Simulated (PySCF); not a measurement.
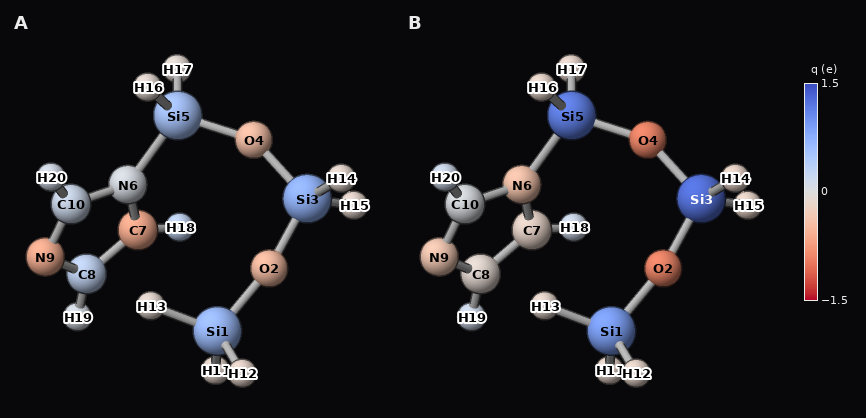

Atomic charges of one calculation by 2 schemes, on one colour scale. Computed geometry: PBE0-D3(BJ)/def2-SVP optimisation. No frequency run is at hand to confirm it as a minimum. Method: PBE0/pcSseg-1 (PySCF 2.14.0).

### The schemes are ESP-fitted, IAO. Which panel shows which?

A ESP-fitted, B IAO.

List the charges (e), one line for each set of equivalent atoms.

```csv
atom,ESP-fitted,IAO
Si1,0.59,0.85
O2,−0.44,−0.88
Si3,0.66,1.20
O4,−0.40,−0.87
Si5,0.50,1.10
N6,0.07,−0.37
C7,−0.58,−0.14
C8,0.27,−0.09
N9,−0.56,−0.32
C10,0.17,0.04
H11,−0.12,−0.14
H12,−0.13,−0.14
H13,−0.10,−0.13
H14,−0.11,−0.16
H15,−0.12,−0.16
H16,−0.09,−0.14
H17,−0.08,−0.14
H18,0.28,0.16
H19,0.09,0.16
H20,0.11,0.16
```

Run time: the PBE0/pcSseg-1 NMR shielding run behind this (20 atoms in its input) needed 56 s (wall time) on one thread (processor not recorded).
